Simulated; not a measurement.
**BN2H7O: nudged elastic band (part 2 of 2)**

Continued. System: BN2H7O. Method: RHF/def2-SVP. The run did not end well. One setting was made poor on purpose. It belongs to a series of runs on one base structure; here: band between the two ends.

Geometry of the input (Å):
```
B  -0.1712  -0.5662  -0.3049
H  -0.1676  -1.2063  0.7168
O  0.9933  -0.1438  -0.8712
H  1.7686  -0.4196  -0.4125
N  -1.3888  -0.2457  -0.9173
H  -2.2698  -0.5527  -0.5659
H  -1.4367  0.2531  -1.7822
N  -0.1349  2.5325  1.2992
H  -0.9631  2.2147  0.8259
H  0.6339  2.3504  0.6771
H  -0.0118  1.9398  2.1024
```

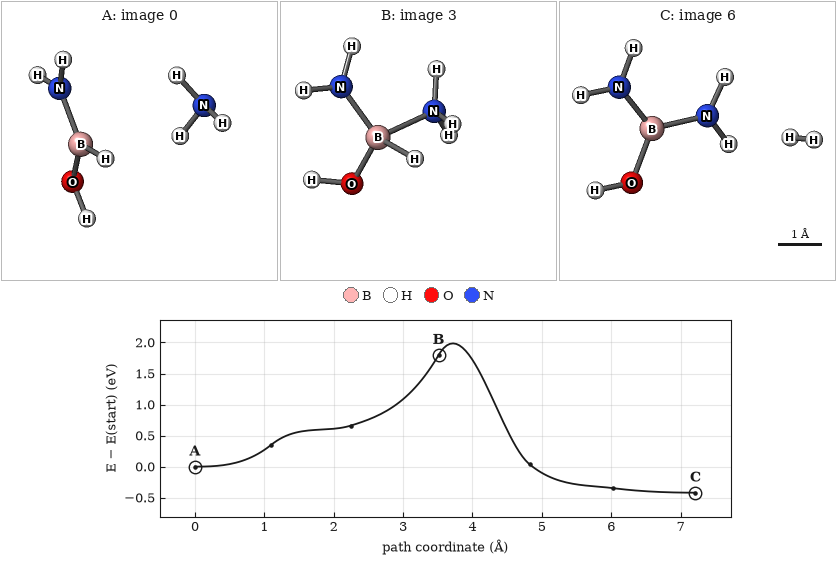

*Images of the last band (counted from 0; ball-and-stick, seen at a tilt) above the energy along the path; the line is a cubic interpolation that uses the forces.*

The highest image is number 3, 1.798 eV above the start and 2.218 eV above the end; the end lies 0.420 eV below the start. The path is 7.21 Å long. The band had not converged after 60 iterations.

```
Unfinished report: {"positions_ang":[[-0.06015419079120798,0.1385583436136473,0.18650748836331982],[-0.11988819933113144,-0.2556701432219168,1.5302211776236523],[1.208049566524175,-0.18420541287225345,-0.3361806184820955],[1.1038187998900784,-0.71378547100864,-1.11463258877701],[-1.219817938226903,-0.041089913712118065,-0.7305266354912306],[-1.3912054934484581,-0.9202351546607006,-1.1798212799393495],[-1.9117420700530725,0.6691947447937356,-0.913615535518843],[-0.16738413678092118,1.7234012000505767,0.6794984617241935],[-0.9328562808721362,2.287160009204001,0.3526232248808737],[0.6986148453728607,2.228115295878998,0.736159063876232],[-0.35543390228328303,1.224756501934667,1.5572662617402573]],"unchecked":["starts","cluster_reference","orbital_swaps","neighbouring_geometries","increment"],"mean_field":{"relativity":"none","state":{"energy":{"ev":-5779.45615915526,"hartree":-212.39109639287022},"converged":true,"gradient_ev":0.0000673424915950082,"stability":{"kind":"minimum","curvature_ev":39.30747739902628},"curvature_floor_ev":0.00030000000000000003,"spin_squared":-7.105427357601002e-15},"others":[],"fillings":{"estimated":0,"unestimated":0,"tried":0,"untried":0,"excluded_magnetic_sites":0},"n_dropped_functions":0,"n_trapped_functions":0,"passes":{"evaluations":4,"products":30},"factors":{"origin":"Cholesky decomposition","count":1006,"bound_ev":0.002119297669127808},"gradient_stop_ev":0.00009,"reference_kind":"stationary","symmetry":{"irreps":["A"],"axes":[[0.9999993913076874,-0.0005399966947195417,-0.0009621786863900943],[0.0004845998640157186,0.9983926978962887,-0.05667262081765507],[0.000991235202485941,0.05667212004980585,0.9983923518646534]],"occupied":[{"A":17},{"A":17}]},"held":{"pivots":1005,"left_out":0,"joined":1},"density_repulsion":{"missed_ev":0.000016781175446996572,"excess_ev":6.630746188600479e-9,"most_excess_ev":0.0000918,"are_drawn_again":false,"n_first_factors":1006,"energy_change_ev":0.0,"n_dropped_ends":0}},"factors":{"origin":"Cholesky decomposition","count":1006,"bound_ev":0.002119297669127808},"n_frozen":0,"n_occupied":[17,17],"n_virtual":[74,74],"reference":{"ev":-5779.45615915526,"hartree":-212.39109639287022},"total":{"ev":-5779.45615915526,"hartree":-212.39109639287022},"forces_ev_per_angstrom":[[-0.1141645780000096,-0.8428466013116452,0.713840283271252],[-0.10733416765530576,-0.7134226705787353,-1.7533685585702767],[-0.09149457229271098,-0.14826447152971894,-0.04896093505075905],[0.18168009038368102,0.3294117141266187,0.1084282066446796],[0.006575987233571785,0.02317797113022152,0.11421554365473122],[-0.21796447817539505,0.21921583294921804,0.1229470695974176],[0.27741502356496,-0.635223882927131,0.11019617573209442],[-0.017436133270366635,-0.09186455137875546,0.7182933344767556],[0.15291184101360078,0.07134512563924447,-0.02701505629401669],[0.0638380674278957,0.06405148488220254,-0.10492072484111153],[-0.1340270802284527,1.7244200489989967,0.046344661380043055]],"charge_distribution":{"dipole_moment_e_ang":[-0.39700804460999967,0.7651868362691855,-0.15692652425415424],"mulliken_charges_e":[0.3293636753835525,-0.369781920185174,-0.3452040322458956,0.17302408316085927,-0.38340527882349473,0.11806440503729154,0.10705959251385944,-0.13959709859998526,0.14892977657177553,0.16346047656008378,0.19808632062708875],"lowdin_charges_e":[-0.5978810934840677,-0.14307408255346954,0.16437007030936357,-0.02938349682144592,0.10544286969788352,-0.0011843467116965378,-0.005682890070490387,0.43566958970633785,0.02796908792196362,0.03820012574439391,0.00555416626119154]},"n_threads":1,"memory_gib":1.7045454550534487,"seconds":{"hamiltonian":1.049059019,"orbitals":0.0,"second_order":0.0,"solver_start":0.0,"cycles":0.0,"cycle":0.0,"perturbative":0.0,"full_ci_increment":0.0,"forces":0.0}}
this run last wrote the band of iteration 60 to [file]
Error: NEB band did not converge after 60 iterations: max|band force component| = 8.10e-1 eV/Å (threshold 5.0e-2); raise `neb.max_iterations` in a new run, which can start from the last band evaluated (`neb.initial_path`, with `crystal.atoms` and `neb.final_atoms` set to its first and last images), add images, or start from endpoints closer to local minima. Where this run's directory can be resumed (`checkpoint.write`), a resume goes on for up to `neb.max_iterations` more; to start a new run from the last band, take its images' positions from the `neb_iteration` event of iteration 60 (`data.images[].positions_ang`), in the event stream of the run that computed that iteration (not this run's, if it was resumed behind it). With `checkpoint.write`, `steps/00-neb/state/checkpoint.json` in the run directory holds the last saved band, under `neb.evaluated.images[].positions_ang` (a band under a hybrid functional on support functions is neither saved nor resumed: `neb.initial_path` says where its path is): check the last entry of `neb.iterations` there, which is earlier than 60 if that iteration was not saved or its write failed. If the band's step has no `state` directory and holds `state.next`, a write was cut short, and the file is under `state.next` instead (behind a loss of power it can be under `state.prev`)
this run wrote the band of iteration 60 to [file] as well, whether or not its events were kept: a new run's `neb.initial_path` can list its `images[].positions_ang`
a run's events are kept only if it was started with --events-out <file>, and are in that file
```

## The last band as extended XYZ (Å, eV, eV/Å)
```
11
Properties=species:S:1:pos:R:3:forces:R:3 image=0 energy=-5781.25409
B    -0.1712   -0.5662   -0.3049    0.0008  -0.0022   0.0006
H    -0.1676   -1.2063    0.7168   -0.0001   0.0024  -0.0047
O     0.9933   -0.1438   -0.8712   -0.0013  -0.0029   0.0054
H     1.7686   -0.4196   -0.4125   -0.0026   0.0021  -0.0023
N    -1.3888   -0.2457   -0.9173    0.0030  -0.0003   0.0001
H    -2.2698   -0.5527   -0.5659    0.0010   0.0016  -0.0025
H    -1.4367    0.2531   -1.7822   -0.0009  -0.0013   0.0038
N    -0.1349    2.5325    1.2992   -0.0049  -0.0127  -0.0036
H    -0.9631    2.2147    0.8259    0.0060   0.0047   0.0060
H     0.6339    2.3504    0.6771   -0.0016   0.0020   0.0031
H    -0.0118    1.9398    2.1024    0.0006   0.0066  -0.0057
11
Properties=species:S:1:pos:R:3:forces:R:3 image=1 energy=-5780.90259
B    -0.1221   -0.2783   -0.1335   -0.0415  -0.3870  -0.2118
H    -0.1026   -0.7915    0.9593    0.0057  -0.2519  -0.1676
O     1.0405    0.0043   -0.7924   -0.1580   0.0027  -0.1733
H     1.7200   -0.6116   -0.5827    0.3259   0.1957   0.2379
N    -1.3616   -0.0511   -0.7543    0.0200  -0.0275  -0.0661
H    -2.1538   -0.5991   -0.5064   -0.3025   0.2059   0.2396
H    -1.4450    0.4052   -1.6387    0.0994  -0.1637  -0.1508
N    -0.2077    2.2248    1.1963   -0.0562   0.6080   0.4036
H    -0.9617    2.1645    0.5417    0.0368  -0.0679  -0.0405
H     0.6619    2.2812    0.7039    0.0368  -0.1063  -0.0848
H    -0.2157    1.4080    1.7743    0.0336  -0.0080   0.0136
11
Properties=species:S:1:pos:R:3:forces:R:3 image=2 energy=-5780.59165
B    -0.0905    0.1040    0.0978   -0.0769   0.0182   0.0814
H    -0.1071   -0.5833    1.1245   -0.0446  -0.2622  -0.2463
O     1.1626    0.1068   -0.5910   -0.0764   0.2667  -0.0691
H     1.3989   -0.7630   -0.8669    0.0047   0.0166  -0.0062
N    -1.3867    0.0326   -0.6366   -0.2245   0.0506   0.2394
H    -1.8371   -0.8516   -0.7408    0.0176  -0.1631   0.0839
H    -1.5288    0.5786   -1.4617    0.2707  -0.0203  -0.2888
N    -0.1540    1.6779    0.8133    0.0125  -0.0703   0.1095
H    -0.9513    2.1995    0.4873    0.0776  -0.0597  -0.0388
H     0.6728    2.2520    0.7798    0.0794  -0.1600  -0.1047
H    -0.3270    1.4026    1.7618   -0.0402   0.3834   0.2399
11
Properties=species:S:1:pos:R:3:forces:R:3 image=3 energy=-5779.45616
B    -0.0602    0.1386    0.1865   -0.1142  -0.8428   0.7138
H    -0.1199   -0.2557    1.5302   -0.1073  -0.7134  -1.7534
O     1.2081   -0.1842   -0.3362   -0.0915  -0.1483  -0.0490
H     1.1038   -0.7138   -1.1146    0.1817   0.3294   0.1084
N    -1.2198   -0.0411   -0.7305    0.0066   0.0232   0.1142
H    -1.3912   -0.9202   -1.1798   -0.2180   0.2192   0.1229
H    -1.9117    0.6692   -0.9136    0.2774  -0.6352   0.1102
N    -0.1674    1.7234    0.6795   -0.0174  -0.0919   0.7183
H    -0.9329    2.2872    0.3526    0.1529   0.0713  -0.0270
H     0.6986    2.2281    0.7362    0.0638   0.0641  -0.1049
H    -0.3554    1.2248    1.5573   -0.1340   1.7244   0.0463
11
Properties=species:S:1:pos:R:3:forces:R:3 image=4 energy=-5781.21801
B    -0.0412    0.5367   -0.3191   -0.0017   0.4683  -0.4800
H    -0.1280   -0.1394    2.1285   -0.1142   0.1599   0.3865
O     1.1727   -0.0928   -0.3848   -0.1151  -0.0491   0.1273
H     1.2088   -0.7837   -1.0246   -0.0190  -0.0575   0.0846
N    -1.2411    0.0094   -0.8819    0.0016   0.0367  -0.0969
H    -1.4623   -0.9443   -1.0644    0.1691  -0.0464  -0.1093
H    -1.9688    0.6474   -1.1231   -0.2108  -0.1524   0.0933
N    -0.1086    1.8387    0.2559    0.1224   0.1446  -0.4609
H    -0.9919    2.2401    0.4827    0.0279   0.1469   0.0825
H     0.6672    2.2561    0.7216    0.0738   0.0839  -0.0937
H    -0.2547    0.5879    1.9766    0.0660  -0.7347   0.4667
11
Properties=species:S:1:pos:R:3:forces:R:3 image=5 energy=-5781.60076
B    -0.0346    0.5532   -0.5147   -0.0171   0.0375  -0.0264
H    -0.2962    0.1053    2.9734   -0.0191  -0.0301   0.1283
O     1.1976   -0.0262   -0.6774   -0.0317  -0.0108   0.0205
H     1.2342   -0.7400   -1.2904   -0.0531  -0.0100   0.0181
N    -1.2278    0.0028   -1.0663    0.0064   0.0182  -0.0525
H    -1.3228   -0.9161   -1.4406    0.0886   0.0036  -0.0523
H    -2.0869    0.5085   -1.0389   -0.0591  -0.0790   0.0289
N    -0.0975    1.7593    0.2316    0.0105   0.0582  -0.0539
H    -0.9594    2.1617    0.5292    0.0326   0.0659   0.0021
H     0.7104    2.1605    0.6567    0.0350   0.0214  -0.0626
H    -0.2651    0.5873    2.4050    0.0071  -0.0748   0.0497
11
Properties=species:S:1:pos:R:3:forces:R:3 image=6 energy=-5781.67388
B    -0.0196    0.5568   -0.6608   -0.0006  -0.0013   0.0054
H    -0.4825    0.3385    3.6739    0.0004   0.0005  -0.0014
O     1.2234    0.0855   -1.0024   -0.0021  -0.0004  -0.0043
H     1.2249   -0.6504   -1.5896   -0.0007   0.0045   0.0041
N    -1.2072   -0.0237   -1.1919    0.0032   0.0060   0.0015
H    -1.2115   -0.8057   -1.8106   -0.0019  -0.0001   0.0004
H    -2.1217    0.2811   -0.9366    0.0013  -0.0025  -0.0022
N    -0.0662    1.6427    0.2524    0.0000  -0.0063  -0.0024
H    -0.9008    2.1236    0.5075    0.0003   0.0002  -0.0021
H     0.7722    2.0838    0.5652    0.0003  -0.0003  -0.0010
H    -0.3589    0.5240    2.9604   -0.0002  -0.0002   0.0019
```

## Outcome

| quantity | value |
| --- | --- |
| outcome | not converged |
| highest image above the start (band not converged) | 1.798 eV |
| highest image above the end | 2.218 eV |
| wall time | 5.3 min |
| peak memory | 0.16 GiB |

## What went wrong

The run did not converge: “NEB band did not converge after 60 iterations: max|band force component| = 8.10e-1 eV/Å (threshold 5.0e-2); raise `neb.max_iterations` in a new run, which can start from the last band evaluated (`neb.initial_path`, with `crystal.atoms` and `neb.final_atoms` set to its first and last images), add images, or start from endpoints closer to local minima …” Its last values aren't those of a finished run. A deliberately poor setting: step length.

Hardware used: one thread of Arm Neoverse V2. The host was shared with other jobs. The program was a development build.
